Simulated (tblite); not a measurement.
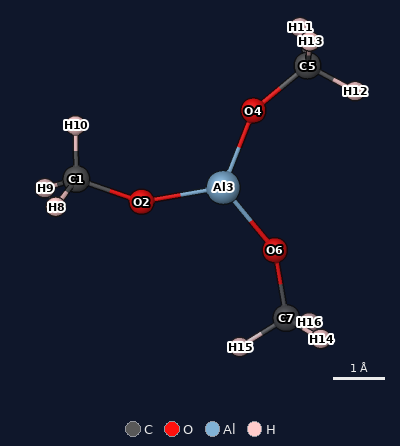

The input geometry (ball-and-stick view, seen at a tilt; atoms are numbered from 1 in the order of the input). Sticks mark near contacts.

# C3H9AlO3: molecular dynamics (part 1 of 3)

The run: molecular dynamics of C3H9AlO3. Method and program: GFN2-xTB Langevin dynamics, gas phase (tblite 0.8.0).

**Input**
```
{"job": {"kind": "md", "xc": "GFN2-xTB", "basis": "xTB", "temperature": 400, "steps": 2000, "every": 50}, "charge": 0, "multiplicity": 1}
C      2.778920    -1.017490     0.145128
O      1.647536    -0.196192     0.175469
Al     0.001711    -0.001845     0.204485
O     -0.990890    -1.329818     0.203455
C     -2.271430    -1.891971     0.212707
O     -0.653018     1.520759     0.235720
C     -0.509142     2.911653     0.252125
H      3.403364    -0.798488     1.015848
H      3.348467    -0.812499    -0.765728
H      2.508613    -2.074770     0.160891
H     -2.416459    -2.475790    -0.700701
H     -3.046202    -1.125194     0.267884
H     -2.367292    -2.553086     1.078421
H     -0.977005     3.311399     1.156249
H      0.541620     3.206281     0.238865
H     -1.006393     3.335994    -0.624745
```

The first line tells a small driver script what to run in tblite; the rest is the geometry in Å.

Run as:
```bash
OMP_NUM_THREADS=1 python <driver script> task.json out
```

**The program's output**
```
t/fs     T/K      E/eV
    0.0   325.3   -664.46430
   25.0   226.4   -664.13281
   50.0   217.2   -663.93113
   75.0   317.3   -663.97872
  100.0   304.6   -663.83469
  125.0   266.1   -663.77046
  150.0   297.2   -663.72071
  175.0   443.2   -663.82990
  200.0   354.9   -663.52339
  225.0   460.5   -663.61950
  250.0   412.7   -663.45265
  275.0   361.2   -663.35994
  300.0   534.8   -663.79843
  325.0   403.9   -663.50058
  350.0   475.1   -663.43854
  375.0   534.6   -663.75240
  400.0   505.1   -663.86604
  425.0   307.9   -663.49261
  450.0   277.4   -663.69754
  475.0   277.4   -663.81815
  500.0   365.8   -663.94232
  525.0   424.0   -663.81582
  550.0   366.3   -663.65174
  575.0   346.0   -663.73960
  600.0   435.5   -663.92614
  625.0   354.7   -663.89775
  650.0   320.2   -663.91028
  675.0   354.8   -663.94027
  700.0   287.9   -663.83336
  725.0   377.8   -663.94323
  750.0   497.1   -663.87349
  775.0   407.3   -663.67777
  800.0   371.3   -663.39061
  825.0   556.7   -663.90873
  850.0   426.9   -663.70384
  875.0   333.1   -663.51584
  900.0   447.3   -663.81118
  925.0   515.9   -663.86538
  950.0   368.5   -663.80242
  975.0   286.8   -663.82365
 1000.0   293.7   -663.72666
```

**Trajectory as extended XYZ (Å, eV, eV/Å), 41 frames, from step=0 to step=40**
```
16
Properties=species:S:1:pos:R:3:forces:R:3 step=0 time_fs=0.0 energy=-664.46430 temperature=325.3
C     2.7789   -1.0175    0.1451   -0.0027   0.0014  -0.0008
O     1.6475   -0.1962    0.1755   -0.0041   0.0044  -0.0044
Al    0.0017   -0.0018    0.2045   -0.0042   0.0023   0.0036
O    -0.9909   -1.3298    0.2035    0.0024  -0.0046  -0.0056
C    -2.2714   -1.8920    0.2127   -0.0058   0.0048  -0.0013
O    -0.6530    1.5208    0.2357   -0.0085  -0.0013  -0.0017
C    -0.5091    2.9117    0.2521    0.0029   0.0013   0.0011
H     3.4034   -0.7985    1.0158    0.0066  -0.0059  -0.0038
H     3.3485   -0.8125   -0.7657    0.0038   0.0008   0.0056
H     2.5086   -2.0748    0.1609    0.0023  -0.0022   0.0021
H    -2.4165   -2.4758   -0.7007    0.0029   0.0034   0.0035
H    -3.0462   -1.1252    0.2679   -0.0031  -0.0015  -0.0042
H    -2.3673   -2.5531    1.0784    0.0028  -0.0044   0.0055
H    -0.9770    3.3114    1.1562    0.0016  -0.0014  -0.0001
H     0.5416    3.2063    0.2389    0.0011   0.0069  -0.0001
H    -1.0064    3.3360   -0.6247    0.0019  -0.0042   0.0006
16
Properties=species:S:1:pos:R:3:forces:R:3 step=1 time_fs=25.0 energy=-664.13281 temperature=226.4
C     2.7885   -1.0821    0.1398    1.0106   0.6237  -0.9812
O     1.6758   -0.2297    0.1619   -0.0409  -0.4174   0.0229
Al    0.0203   -0.0554    0.2119    0.2345   0.7578  -0.0657
O    -1.0035   -1.3397    0.2173   -0.6015   0.1107   0.0711
C    -2.2971   -1.8671    0.1894    0.1208  -1.4918  -1.0798
O    -0.6349    1.4725    0.1926    0.0224   0.4322   0.5047
C    -0.6590    2.8807    0.2341   -1.5162   0.0038  -0.1136
H     3.3308   -0.9680    1.1086   -0.0701  -0.0008  -0.8249
H     3.4419   -0.7697   -0.7929   -0.8365  -0.4815   1.7885
H     2.5482   -2.1423    0.0054   -0.1903   0.2040   0.0382
H    -2.3041   -2.5891   -0.6828   -0.2745   0.6670   0.5263
H    -3.1696   -1.2035    0.0899    0.7055   0.2341   0.0418
H    -2.4290   -2.4959    1.0631   -0.1398   0.0213   0.4358
H    -1.1547    3.3258    1.1397    0.3638  -0.8641  -0.3154
H     0.3179    3.3110    0.1787    0.5930   0.1693  -0.2691
H    -1.3129    3.2004   -0.6096    0.6191   0.0319   0.2205
16
Properties=species:S:1:pos:R:3:forces:R:3 step=2 time_fs=50.0 energy=-663.93113 temperature=217.2
C     2.7784   -1.0396    0.1652    0.3369   1.7698  -1.1721
O     1.5696   -0.3274    0.1916    0.1295  -0.1338  -0.2442
Al   -0.0432   -0.0523    0.2621   -0.5224  -0.8521  -0.0473
O    -1.0148   -1.4657    0.2554   -0.5089   1.3921  -0.0058
C    -2.3831   -1.8387    0.2060    0.7202  -2.1533  -0.7271
O    -0.6399    1.4787    0.2968    0.1621   0.0437   0.2530
C    -0.8487    2.8391    0.1778   -1.0443   0.6502  -0.3184
H     3.1126   -1.0169    1.1809    0.8875   0.0138   0.4475
H     3.4700   -0.4486   -0.5825   -0.8409  -1.2278   1.4112
H     2.6672   -2.0638   -0.1374   -0.1421  -0.3693  -0.3930
H    -2.3852   -2.7028   -0.5376   -0.2980   0.9216   0.3552
H    -3.1527   -1.1186   -0.1060    0.6703   0.0617   0.3308
H    -2.6184   -2.3510    1.1488   -0.2553   0.5865   0.0777
H    -1.0924    3.3803    1.0835   -0.1922  -0.5086   0.9677
H    -0.0367    3.4401   -0.1957    0.7010  -0.3197  -0.6950
H    -1.7348    2.9759   -0.4586    0.1968   0.1252  -0.2401
16
Properties=species:S:1:pos:R:3:forces:R:3 step=3 time_fs=75.0 energy=-663.97872 temperature=317.3
C     2.7448   -0.8615    0.2315   -0.4312  -0.8675  -0.1147
O     1.4403   -0.4007    0.2563   -0.0744   0.4221  -0.0630
Al   -0.1668   -0.1186    0.2414    0.7956   1.8423   0.5638
O    -1.0312   -1.4934    0.3032   -1.0540  -0.3882   0.0640
C    -2.3888   -1.8341    0.2176   -0.0822  -0.5935  -0.0366
O    -0.7377    1.4628    0.4235    0.3174  -0.6765  -0.1827
C    -0.9816    2.7828    0.1015    0.0868   1.4646  -0.3716
H     3.1080   -0.9391    1.2469    0.2944   0.1036   0.3171
H     3.3519   -0.1878   -0.3533    0.3512   0.1137  -0.1980
H     2.7408   -1.8800   -0.1948    0.2884   0.3064  -0.0512
H    -2.4234   -2.6761   -0.4633   -0.2451  -0.3807  -0.3139
H    -3.0141   -1.0422   -0.2105    0.0752  -0.0412   0.4161
H    -2.7600   -2.1957    1.1916    0.0345   0.4424  -0.2262
H    -1.0027    3.5379    0.8942    0.2255  -0.7057   1.0619
H    -0.2699    3.2823   -0.5825    0.0515  -0.8448  -0.2319
H    -1.9663    2.8899   -0.3165   -0.6338  -0.1968  -0.6331
16
Properties=species:S:1:pos:R:3:forces:R:3 step=4 time_fs=100.0 energy=-663.83469 temperature=304.6
C     2.8007   -0.6873    0.3173   -1.6674  -1.2778   1.3363
O     1.4392   -0.3982    0.2087   -1.2477   0.5645   0.4648
Al   -0.2082   -0.1043    0.3082    0.7588  -1.6738   0.0840
O    -1.1840   -1.5266    0.3410    0.7362   0.6545  -0.1518
C    -2.5397   -1.8387    0.3080   -0.8271   2.2462  -0.1546
O    -0.8646    1.3918    0.4056   -0.0218  -1.1159   0.0139
C    -1.1232    2.6592    0.0668    0.3230   3.2158  -0.7181
H     3.1493   -0.7642    1.3399   -0.1980   0.1766   0.5679
H     3.3346    0.0396   -0.1536    1.6011   1.9362  -1.4918
H     2.9281   -1.6474   -0.1007    0.5262  -1.1592  -0.7912
H    -2.8238   -2.5058   -0.4697    0.2472  -0.6817  -0.8633
H    -3.1526   -0.8967    0.1451    0.4238  -0.7635   0.1044
H    -2.8779   -2.2369    1.2319   -0.0665  -0.4957   1.0599
H    -0.7541    3.4165    0.7717    0.2472  -0.3309   0.7347
H    -0.6265    3.0439   -0.8593   -0.3544  -0.8070   0.0406
H    -2.1777    2.9147   -0.0053   -0.4808  -0.4884  -0.2357
16
Properties=species:S:1:pos:R:3:forces:R:3 step=5 time_fs=125.0 energy=-663.77046 temperature=266.1
C     2.7816   -0.5703    0.3745    0.3144  -1.4615  -0.1309
O     1.4232   -0.4049    0.1135   -0.0197   0.1759   0.8308
Al   -0.1785   -0.2391    0.4476   -1.0492   1.4332  -1.0087
O    -1.3070   -1.4508    0.3965    0.5825  -0.7799  -0.2199
C    -2.6198   -1.8884    0.4411   -1.1283   1.5548   1.1072
O    -0.8940    1.3014    0.3295   -0.3376   0.0411  -0.1487
C    -1.2847    2.6343    0.0871    0.5224   0.8916   0.3948
H     3.0734   -0.6034    1.4321   -0.4623   0.1205   0.0326
H     3.3479    0.2356   -0.0734    0.1346   0.0603  -0.3953
H     3.0565   -1.5817   -0.0351    0.1887   0.8889   0.0582
H    -3.0857   -2.3161   -0.4235    0.6153  -0.3475  -0.9279
H    -3.2637   -1.0365    0.6980   -0.1344   0.4076  -0.2885
H    -2.8236   -2.5174    1.2799    0.4406  -1.0788   0.6350
H    -0.7958    3.3157    0.8319   -0.3958  -0.5113  -0.2959
H    -0.9692    3.0283   -0.8899    0.2689  -0.5355  -0.0303
H    -2.3766    2.8628    0.0984    0.4601  -0.8592   0.3877
16
Properties=species:S:1:pos:R:3:forces:R:3 step=6 time_fs=150.0 energy=-663.72071 temperature=297.2
C     2.7726   -0.5311    0.2932    1.1960  -0.0820   0.3423
O     1.3871   -0.4070    0.1938    0.3976   0.1431   0.3509
Al   -0.2273   -0.2096    0.4771   -0.0145  -2.4388  -0.4977
O    -1.3285   -1.5051    0.6098    0.0518  -0.1666  -0.4141
C    -2.6774   -1.9506    0.5519   -0.0630  -0.1015   1.4617
O    -0.8833    1.2073    0.1858   -1.1348   1.6656  -0.3740
C    -1.3632    2.4935    0.0924   -0.2126   1.3298   1.6214
H     3.1009   -0.6914    1.3532   -0.3698  -0.0486  -0.6469
H     3.3644    0.3840   -0.0345   -1.0262  -0.7429   0.0378
H     3.1420   -1.4017   -0.3060   -0.3633   0.5779   0.3250
H    -3.1480   -2.0651   -0.4407    0.8656  -0.2770   0.3178
H    -3.3063   -1.2584    1.0872   -0.3737   0.9507   0.0144
H    -2.8108   -2.8332    1.2445    0.5357   0.0729  -1.2092
H    -0.8667    3.1011    0.9070   -0.7555  -0.3469  -0.4325
H    -1.0910    3.0122   -0.7995    0.3365  -0.0577  -1.0606
H    -2.4838    2.5988    0.1788    0.9302  -0.4779   0.1636
16
Properties=species:S:1:pos:R:3:forces:R:3 step=7 time_fs=175.0 energy=-663.82990 temperature=443.2
C     2.7413   -0.5179    0.2325    1.5308   0.5826   0.4612
O     1.3956   -0.3886    0.4411   -0.9926  -0.0567   0.0165
Al   -0.2605   -0.3516    0.4095    0.7164   2.5620  -0.1821
O    -1.2217   -1.6156    0.7914   -0.5058  -0.6258   0.1410
C    -2.5765   -1.8729    0.6253   -1.3050  -1.7349   0.6373
O    -0.9169    1.1942    0.0797   -0.1818   0.3136   0.3086
C    -1.4850    2.5175    0.1113   -0.9450  -1.6490  -0.5511
H     3.2830   -0.8171    1.1794   -0.5521   0.2099  -0.7194
H     3.2026    0.4626   -0.1042   -0.5080  -0.8171   0.2934
H     2.9531   -1.2614   -0.5295    0.0938  -0.1756  -0.1358
H    -2.8685   -1.8100   -0.4274    0.0271  -0.3194   0.1251
H    -3.2822   -1.2385    1.1728    0.4772   0.4843   0.0799
H    -2.8312   -2.9238    1.0710    0.6481   1.2525  -0.9590
H    -1.1973    3.0765    0.9571    0.3567   0.1660   1.4406
H    -1.1705    3.1422   -0.7026    0.2558  -0.1772  -0.9633
H    -2.6077    2.4417    0.0897    0.8842  -0.0153   0.0073
16
Properties=species:S:1:pos:R:3:forces:R:3 step=8 time_fs=200.0 energy=-663.52339 temperature=354.9
C     2.6130   -0.5470    0.1407   -0.6365   0.6831  -0.3209
O     1.3277   -0.4715    0.6824   -0.3101  -0.2867  -0.3640
Al   -0.2902   -0.2882    0.3828    0.9884  -3.8228   1.7624
O    -1.1304   -1.8078    0.8352   -0.5212   1.9402  -0.3615
C    -2.5411   -1.8209    0.7334   -1.2282  -0.7029   0.3400
O    -0.9249    1.1213    0.1143   -0.8792   1.6021  -0.3838
C    -1.5261    2.3742    0.0417    0.3647  -0.3284   0.0163
H     3.2949   -0.8432    0.9091    0.5227  -0.1368   0.3936
H     2.8374    0.4245   -0.2765    0.5781   0.4940   0.1288
H     2.6360   -1.2072   -0.7032    0.1093  -0.7942  -0.2795
H    -2.8778   -1.5296   -0.2377   -0.0063   0.1814  -1.0658
H    -3.2067   -1.1786    1.3800    1.3259  -0.3003   0.2094
H    -2.9367   -2.8551    0.8635    0.5840   0.3163   0.1814
H    -1.4968    2.8007    1.0432   -0.1859   0.3135  -0.1232
H    -0.9492    2.9597   -0.6672   -0.1048   0.4221  -0.0382
H    -2.5292    2.2054   -0.3084   -0.6007   0.4194  -0.0949
16
Properties=species:S:1:pos:R:3:forces:R:3 step=9 time_fs=225.0 energy=-663.61950 temperature=460.5
C     2.6176   -0.5299    0.1267   -0.4125   1.6685  -0.7665
O     1.3862   -0.6422    0.7495   -0.9839  -0.2812   0.1910
Al   -0.2509   -0.3879    0.5926    0.5592   1.1549  -0.5735
O    -1.2092   -1.7243    0.6051   -0.7375  -0.7290   1.0129
C    -2.5829   -1.7865    0.8957   -1.0081   0.9611  -0.8693
O    -0.9783    1.0525    0.1597   -0.5217   1.0133   0.2238
C    -1.6771    2.3514   -0.0537    2.5301  -1.8082   0.7156
H     3.3755   -0.8622    0.8123    0.4862  -0.1777   0.0366
H     2.7492    0.5504   -0.1578    0.4046  -0.6568   0.3966
H     2.5889   -1.0434   -0.8284    0.3583  -0.5073   0.0268
H    -3.1282   -1.1881    0.1452    0.0591  -0.2268  -0.2082
H    -2.9566   -1.3142    1.8173    0.7788  -0.4141   0.2553
H    -2.9610   -2.7969    0.8140    0.2094  -0.4000   0.1460
H    -1.9470    2.6827    0.9772    0.2578   0.2832  -1.1605
H    -0.9190    2.9456   -0.6481   -1.1124  -0.1257   0.9867
H    -2.5067    2.0707   -0.6513   -0.8674   0.2459  -0.4132
16
Properties=species:S:1:pos:R:3:forces:R:3 step=10 time_fs=250.0 energy=-663.45265 temperature=412.7
C     2.6708   -0.4780    0.1743   -0.0978   0.1537   0.7927
O     1.3862   -0.7690    0.7795    0.3812   0.5369  -0.9663
Al   -0.2355   -0.3372    0.6120   -1.6456  -1.0800  -0.3413
O    -1.4819   -1.6005    0.5690    1.0834   0.3681   0.8295
C    -2.7993   -1.8215    1.0496   -0.0309   3.0058  -0.6189
O    -1.1354    1.0324    0.2930    0.3114   0.0220  -0.2206
C    -1.7290    2.2321   -0.1916    0.7443  -1.0495   0.1926
H     3.4349   -1.0217    0.8375   -0.8510   0.7680  -1.1385
H     2.8560    0.6391    0.1815   -0.0447  -1.1570   0.1484
H     2.6996   -0.7995   -0.8974    0.0382  -0.0291   1.0166
H    -3.4989   -1.0409    0.5498    0.8033  -0.9704   0.6871
H    -2.8804   -1.6368    2.1379    0.0542  -0.5137  -0.5361
H    -3.1072   -2.7662    0.7024   -0.3162  -1.2375   0.0066
H    -2.3555    2.5483    0.6624    0.2565   0.5462  -0.8311
H    -0.8822    2.8681   -0.4961   -0.6835   0.4217   0.3797
H    -2.3018    1.9805   -1.1065   -0.0029   0.2148   0.5997
16
Properties=species:S:1:pos:R:3:forces:R:3 step=11 time_fs=275.0 energy=-663.35994 temperature=361.2
C     2.6332   -0.4595    0.3489   -0.6632  -1.4697   2.5219
O     1.2857   -0.8926    0.7025    1.0686   0.6235  -0.7791
Al   -0.2861   -0.4090    0.5876   -1.1693   1.5021  -0.2295
O    -1.5577   -1.3968    0.7865    1.1712  -0.8519  -0.0713
C    -2.8012   -1.8460    1.0806   -1.6832   1.4265   0.2243
O    -1.1886    1.0321    0.3446    1.5305  -2.1102   0.0667
C    -1.7004    2.1619   -0.1916    0.4708   0.7368  -1.9902
H     3.2592   -1.1888    0.9896   -0.3877   1.2005  -1.1346
H     2.7751    0.5675    0.6808    0.1658  -0.0747  -0.0266
H     2.8175   -0.5552   -0.6934    0.1190  -0.2152  -0.6655
H    -3.5908   -1.0273    0.8153    0.9760  -1.0838   0.4952
H    -2.8261   -2.0064    2.1711   -0.5193  -0.4313  -0.4431
H    -3.0290   -2.6937    0.4503   -0.1930  -0.5627   0.2257
H    -2.4573    2.4421    0.5112   -0.4569   1.0440   0.0107
H    -0.8721    2.8583   -0.3975   -0.3895   0.6114   0.6140
H    -2.1192    2.0374   -1.2488   -0.0398  -0.3454   1.1813
16
Properties=species:S:1:pos:R:3:forces:R:3 step=12 time_fs=300.0 energy=-663.79843 temperature=534.8
C     2.4753   -0.4849    0.6279    0.8801  -0.9164   2.1177
O     1.1849   -0.9371    0.5350   -1.2446   0.1656  -0.1024
Al   -0.3962   -0.4037    0.5754   -1.2420   0.1631  -0.0081
O    -1.5782   -1.4761    1.0694    0.3491  -0.3297  -0.6037
C    -2.9131   -1.9750    1.1099    1.1017   0.6336  -1.2197
O    -1.1666    1.0564    0.2281    1.6298  -2.9784   0.8753
C    -1.5809    2.2620   -0.1229   -1.0811   1.7480  -1.8809
H     3.0011   -1.1237    1.3912   -0.2491   0.3255  -0.3776
H     2.5741    0.5190    0.9778   -0.1151   0.8955   0.2087
H     3.0198   -0.5815   -0.2570    0.6558  -0.2161  -1.7440
H    -3.5985   -1.1763    0.7989   -0.0297  -0.2212   0.2182
H    -2.9947   -2.2176    2.1382   -0.8559  -0.6404   0.7518
H    -3.0222   -2.8238    0.3912    0.1034   0.4332   0.7535
H    -2.5129    2.4684    0.4158    0.1356   0.5168   0.0927
H    -0.8176    3.0332   -0.0031   -0.1079   0.2563   0.3131
H    -1.8400    2.2598   -1.2221    0.0700   0.1646   0.6052
```

Time and hardware: the tblite run behind this (16 atoms in its input) needed 40 s (wall time) on one thread (processor not recorded).
